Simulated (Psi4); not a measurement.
## Energy and gradient calculation of CH4NSi (part 1 of 2)

CH4NSi, multiplicity 2, SMILES C=N[SiH2], computed with B3LYP/6-31G*, UKS (Psi4 1.11).

The geometry comes from this level: GFN2-xTB.

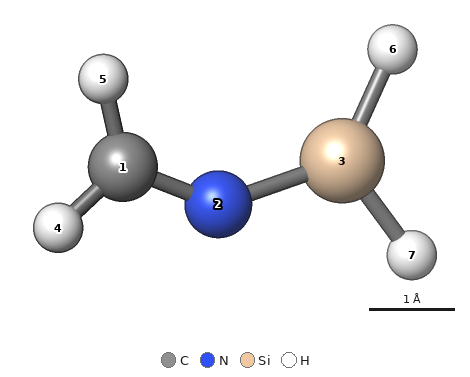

The structure as given in the input (ball-and-stick view, seen at a tilt; atoms are numbered from 1 in the order of the input). Bond lengths as drawn: C–H 1.08 Å, C–N 1.30 Å, H–Si 1.45 to 1.46 Å and N–Si 1.64 Å.

The input (calc.inp)
```
memory 1600 MB

molecule {
  0 2
  C
  N 1 1.29829
  Si 2 1.642075 1 141.47035
  H 1 1.079818 2 117.66638 3 179.60974
  H 1 1.083288 4 117.62219 2 179.90442
  H 3 1.457963 2 132.95955 1 -0.0312
  H 3 1.445928 6 116.53648 2 179.78271
  symmetry c1
  no_reorient
  no_com
}

set basis 6-31G*
set reference uks
set puream false
set e_convergence 1e-09
set d_convergence 1e-08
set scf_type pk
set dft_radial_points 99
set dft_spherical_points 590
set maxiter 200

result, w = gradient("b3lyp", return_wfn=True)
oeprop(w, "MAYER_INDICES", "MULLIKEN_CHARGES", "WIBERG_LOWDIN_INDICES")
```

Launch command:
```bash
psi4 -i calc.inp -o calc.out -n 1
```

The program's output
```
Psi4 1.11 release

gradient() will perform analytic gradient computation.

   => Loading Basis Set <=

    Name: 6-31G*
    Role: ORBITAL
    Keyword: BASIS

         ---------------------------------------------------------
                                   SCF
                              UKS Reference
                        1 Threads,   1525 MiB Core
         ---------------------------------------------------------

  ==> Geometry <==

    Molecular point group: c1
    Full point group: C1

    Geometry (in Angstrom), charge = 0, multiplicity = 2:

       Center              X                  Y                   Z               Mass
    ------------   -----------------  -----------------  -----------------  -----------------
         C            0.000118120759     0.540026461094    -1.652829056181    12.000000000000
         N            0.000118120759     0.540026461094    -0.354539056181    14.003074004430
         SI           0.000118120759    -0.482854151185     0.930033074394    27.976926534650
         H           -0.006395893419     1.496362617072    -2.154212779004     1.007825032230
         H            0.004582403872    -0.350458899198    -2.269699208017     1.007825032230
         H           -0.000462899959    -1.936461480153     1.042645262700     1.007825032230
         H           -0.004050262880     0.261127652422     2.169864305515     1.007825032230

  Running in c1 symmetry.

  Rotational constants: A =      2.37700  B =      0.19223  C =      0.17785 [cm^-1]
  Rotational constants: A =  71260.73635  B =   5763.02636  C =   5331.83503 [MHz]
  Nuclear repulsion =   94.134154928221619

  Charge       = 0
  Multiplicity = 2
  Electrons    = 31
  Nalpha       = 16
  Nbeta        = 15

  ==> Algorithm <==

  SCF Algorithm Type is PK.
  DIIS enabled.
  MOM disabled.
  Fractional occupation disabled.
  Guess Type is SAD.
  Energy threshold   = 1.00e-09
  Density threshold  = 1.00e-08
  Integral threshold = 1.00e-12

  ==> Primary Basis <==

  Basis Set: 6-31G*
    Blend: 6-31G*
    Number of shells: 28
    Number of basis functions: 57
    Number of Cartesian functions: 57
    Spherical Harmonics?: false
    Max angular momentum: 2

  ==> DFT Potential <==

   => LibXC <=

    Version 7.1.2

   => Composite Functional: B3LYP <=

    B3LYP Hyb-GGA Exchange-Correlation Functional

    Deriv               =              1
    GGA                 =           TRUE
    Meta                =          FALSE

    Exchange Hybrid     =           TRUE
    MP2 Hybrid          =          FALSE

   => Exchange Functionals <=

    0.0800   Slater exchange
    0.7200         Becke 88

   => Exact (HF) Exchange <=

    0.2000               HF

   => Correlation Functionals <=

    0.1900   Vosko, Wilk & Nusair (VWN5_RPA)
    0.8100   Lee, Yang & Parr

   => LibXC Density Thresholds  <==

    XC_HYB_GGA_XC_B3LYP:  1.00E-15

   => Molecular Quadrature <=

    Radial Scheme          =       TREUTLER
    Pruning Scheme         =           NONE
    Nuclear Scheme         =       TREUTLER

    Blocking Scheme        =         OCTREE
    BS radius alpha        =              1
    Pruning alpha          =              1
    Radial Points          =             99
    Spherical Points       =            590
    Total Points           =         390467
    Total Blocks           =           2839
    Max Points             =            256
    Max Functions          =             57
    Weights Tolerance      =       1.00E-15

  ==> Integral Setup <==

  Using in-core PK algorithm.
   Calculation information:
      Number of atoms:                   7
      Number of AO shells:              28
      Number of primitives:             73
      Number of atomic orbitals:        57
      Number of basis functions:        57

      Integral cutoff                 1.00e-12
      Number of threads:                 1

  Performing in-core PK
  Using 2734062 doubles for integral storage.
  We computed 78831 shell quartets total.
  Whereas there are 82621 unique shell quartets.

  ==> DiskJK: Disk-Based J/K Matrices <==

    J tasked:                  Yes
    K tasked:                  Yes
    wK tasked:                  No
    Memory [MiB]:              583
    Schwarz Cutoff:          1E-12

  Cached 100.0% of DFT collocation blocks in 0.548 [GiB].

  Minimum eigenvalue in the overlap matrix is 7.8134055407E-03.
  Reciprocal condition number of the overlap matrix is 1.2568711534E-03.
    Using symmetric orthogonalization.

  ==> Pre-Iterations <==

  SCF Guess: Superposition of Atomic Densities via on-the-fly atomic UHF (no occupation information).

   -------------------------
    Irrep   Nso     Nmo
   -------------------------
     A         57      57
   -------------------------
    Total      57      57
   -------------------------

  ==> Iterations <==

                        Total Energy        Delta E     RMS |[F,P]|

   @UKS iter SAD:  -384.18331264849354   -3.84183e+02   0.00000e+00
   @UKS iter   1:  -384.33937765034710   -1.56065e-01   1.39294e-02 ADIIS/DIIS
   @UKS iter   2:  -382.81206341627632    1.52731e+00   2.92413e-02 ADIIS/DIIS
   @UKS iter   3:  -384.66544618839902   -1.85338e+00   2.14660e-03 ADIIS/DIIS
   @UKS iter   4:  -384.67435835659836   -8.91217e-03   1.18686e-03 ADIIS/DIIS
   @UKS iter   5:  -384.67745652933775   -3.09817e-03   4.04705e-04 ADIIS/DIIS
   @UKS iter   6:  -384.67793823183405   -4.81702e-04   1.05585e-04 ADIIS/DIIS
   @UKS iter   7:  -384.67798094483709   -4.27130e-05   7.44150e-05 DIIS
   @UKS iter   8:  -384.67799122398731   -1.02792e-05   2.14603e-05 DIIS
   @UKS iter   9:  -384.67799213621902   -9.12232e-07   3.29335e-06 DIIS
   @UKS iter  10:  -384.67799220286611   -6.66471e-08   1.86270e-06 DIIS
   @UKS iter  11:  -384.67799221900106   -1.61349e-08   6.44267e-07 DIIS
   @UKS iter  12:  -384.67799222172090   -2.71984e-09   1.21054e-07 DIIS
   @UKS iter  13:  -384.67799222185266   -1.31763e-10   6.38949e-08 DIIS
   @UKS iter  14:  -384.67799222187614   -2.34763e-11   7.40976e-09 DIIS
  Energy and wave function converged.

  ==> Post-Iterations <==

   Electrons on quadrature grid:
      Nalpha   =   15.9999998458 ; deviation = -1.542e-07
      Nbeta    =   14.9999998791 ; deviation = -1.209e-07
      Ntotal   =   30.9999997249 ; deviation = -2.751e-07

   @Spin Contamination Metric:   2.021658879E-02
   @S^2 Expected:                7.500000000E-01
   @S^2 Observed:                7.702165888E-01
   @S   Expected:                5.000000000E-01
   @S   Observed:                5.000000000E-01

    Orbital Energies [Eh]
    ---------------------

    Alpha Occupied:

       1A    -66.138061     2A    -14.327220     3A    -10.233746
       4A     -5.292260     5A     -3.655285     6A     -3.649228
       7A     -3.648316     8A     -0.883577     9A     -0.643887
      10A     -0.529979    11A     -0.462356    12A     -0.434648
      13A     -0.365740    14A     -0.351569    15A     -0.244683
      16A     -0.179578

    Alpha Virtual:

      17A     -0.017912    18A      0.012189    19A      0.065052
      20A      0.110998    21A      0.148934    22A      0.165576
      23A      0.207925    24A      0.224633    25A      0.243601
      26A      0.303826    27A      0.351472    28A      0.530076
      29A      0.561820    30A      0.566385    31A      0.608006
      32A      0.651340    33A      0.661743    34A      0.723019
      35A      0.769997    36A      0.830131    37A      0.867778
      38A      0.891711    39A      0.924779    40A      0.963801
      41A      1.097976    42A      1.192559    43A      1.242653
      44A      1.297438    45A      1.499375    46A      1.569749
      47A      1.771489    48A      1.922390    49A      2.027160
      50A      2.130471    51A      2.263714    52A      2.420369
      53A      2.674096    54A      2.864400    55A      2.929978
      56A      3.789531    57A      4.118232

    Beta Occupied:

       1A    -66.135423     2A    -14.330451     3A    -10.227231
       4A     -5.289212     5A     -3.647429     6A     -3.646451
       7A     -3.646397     8A     -0.882267     9A     -0.631297
      10A     -0.519710    11A     -0.458019    12A     -0.431126
      13A     -0.363851    14A     -0.338437    15A     -0.247548

    Beta Virtual:

      16A     -0.084363    17A      0.008458    18A      0.029148
      19A      0.077324    20A      0.117054    21A      0.153643
      22A      0.173108    23A      0.210552    24A      0.230040
      25A      0.271027    26A      0.309030    27A      0.358288
      28A      0.559847    29A      0.565391    30A      0.599048
      31A      0.635272    32A      0.659768    33A      0.682160
      34A      0.727152    35A      0.776547    36A      0.833036
      37A      0.864525    38A      0.892894    39A      0.933549
      40A      0.973375    41A      1.099340    42A      1.194301
      43A      1.244558    44A      1.298877    45A      1.512411
      46A      1.592410    47A      1.771423    48A      1.926654
      49A      2.034861    50A      2.153592    51A      2.265397
      52A      2.432856    53A      2.675916    54A      2.866920
      55A      2.939241    56A      3.786374    57A      4.134505

    Final Occupation by Irrep:
              A
    DOCC [    15 ]
    SOCC [     1 ]
    NA   [    16 ]
    NB   [    15 ]

  @UKS Final Energy:  -384.67799222187614

   => Energetics <=

    Nuclear Repulsion Energy =             94.1341549282216192
    One-Electron Energy =                -715.7462539326814976
    Two-Electron Energy =                 264.9620831293089509
    DFT Exchange-Correlation Energy =     -28.0279763467252181
    Empirical Dispersion Energy =           0.0000000000000000
    VV10 Nonlocal Energy =                  0.0000000000000000
    Total Energy =                       -384.6779922218761385

  UHF NO Occupations:
  HONO-2 :   14  A 1.9988458
  HONO-1 :   15  A 1.9915928
  HONO-0 :   16  A 1.0000000
  LUNO+0 :   17  A 0.0084072
  LUNO+1 :   18  A 0.0011542
  LUNO+2 :   19  A 0.0002507
  LUNO+3 :   20  A 0.0001571

Computation Completed

Properties will be evaluated at   0.000000,   0.000000,   0.000000 [a0]

Properties computed using the SCF density matrix

 Multipole Moments:

 ------------------------------------------------------------------------------------
     Multipole            Electronic (a.u.)      Nuclear  (a.u.)        Total (a.u.)
 ------------------------------------------------------------------------------------

 L = 1.  Multiply by 2.5417464519 to convert [e a0] to [Debye]
 Dipole X            :          0.0054917           -0.0059288           -0.0004371
 Dipole Y            :          0.0679947           -0.5084199           -0.4404252
 Dipole Z            :          0.8534060           -1.1143471           -0.2609411
 Magnitude           :                                                    0.5119227

 ------------------------------------------------------------------------------------

	total time  =         23 seconds =       0.38 minutes

         ------------------------------------------------------------
                                   SCF GRAD
         ------------------------------------------------------------

  ==> Geometry <==

    Molecular point group: c1
    Full point group: C1

    Geometry (in Angstrom), charge = 0, multiplicity = 2:
```

The Psi4 run behind this (7 atoms in its input) needed 29 s of wall time on one thread of Intel Xeon Platinum 8259CL (Skylake/Cascade Lake). The host was shared, so the time is rough.
